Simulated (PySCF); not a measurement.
**C5H7FSi: density, localisation and related maps**

```xyz
14

C     2.1014    0.1112   -0.0720
C     0.6137    0.0694   -0.0122
C    -0.1705    1.1052    0.3104
F     0.3030    2.3350    0.6256
C    -1.6114    0.9175    0.3287
C    -2.0285   -0.3125    0.0111
Si   -0.5312   -1.3979   -0.3610
H     2.4450   -0.1483   -1.0734
H     2.4778    1.1004    0.1835
H     2.5257   -0.6167    0.6196
H    -2.2454    1.7522    0.5889
H    -3.0715   -0.5772   -0.0105
H    -0.4620   -1.8458   -1.7515
H    -0.3468   -2.4932    0.5907
```

Geometry: GFN2-xTB.

Computed with PySCF, wB97X-D/def2-SVPD, SCF density, gas phase.

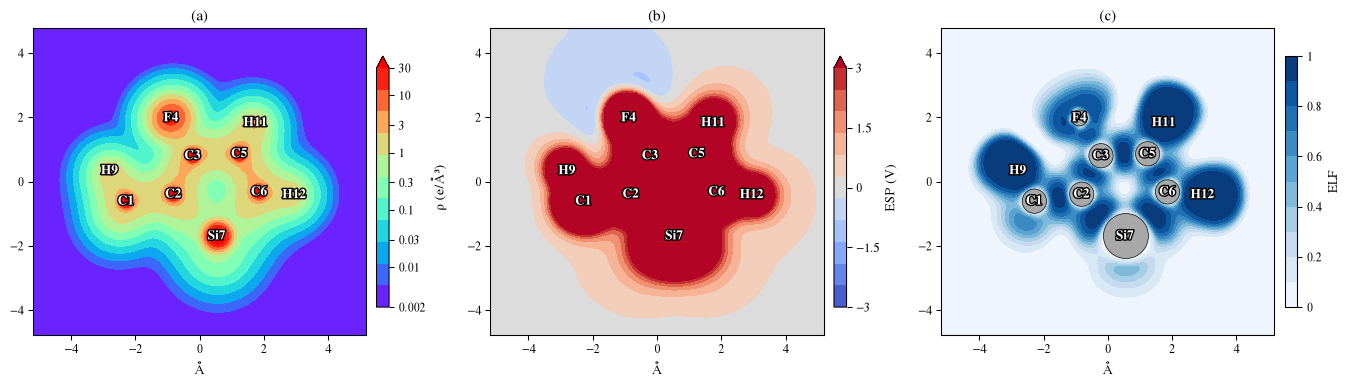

Figure 1. (a) electron density; (b) molecular electrostatic potential; (c) electron localisation function on the plane of atoms C1, C2 and Si7. Grey discs cover the atomic cores in the ELF map.

Interpret the plot.

Answer. The section cuts through C, F, Si and H sites.
C–C (1.34 Å): the density is about 2.3 e/Å³ at the midpoint; the ELF peaks at about 0.90 between the atoms (a short, multiple covalent bond).
C–F (1.36 Å): ρ is about 2.2 e/Å³ halfway, with its minimum of 1.6 e/Å³ about 0.5 Å from C; the ELF peaks at about 0.85 between the atoms; a polar covalent bond.
C–Si (1.89 Å): ρ at the midpoint is about 0.93 e/Å³; the ELF peaks at about 0.95 between the atoms (a shared electron pair).
C–H (1.08 Å): ρ is about 2 e/Å³ halfway; the ELF climbs to about 1 towards the hydrogen, as it does in any bond to H: an ordinary covalent bond to hydrogen.
C–C (1.45 Å): ρ is about 1.9 e/Å³ halfway; the ELF peaks at about 0.95 between the atoms (localised, covalent bonding).
The ELF also peaks beside F4, away from the bonds: lone-pair regions.
In this plane, outside the dense part of the molecule, the potential is most negative (−0.9 V) near F4.

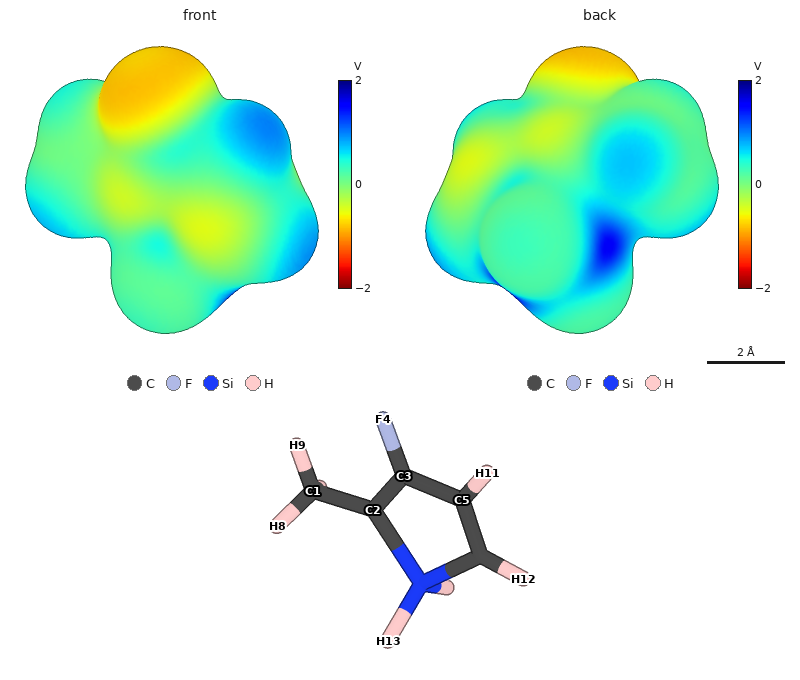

Figure 2. The molecular electrostatic potential painted on the density surface at 0.002 e/bohr³, seen from the front and from behind; red is negative and blue positive. The bare structure is drawn below in the same view.

Describe the electrostatic potential map.

Answer. The most negative region (about −0.8 V, or −18 kcal/mol for a unit charge) lies over F4, the most positive (about +1.5 V, or +35 kcal/mol for a unit charge) over Si7.

Timing: the TDDFT wB97X-D/def2-SVPD run behind this (14 atoms in its input) took 44 s of wall time on one thread of Arm Neoverse V1, with a peak memory of 0.85 GiB. The host was shared, so the time is rough.
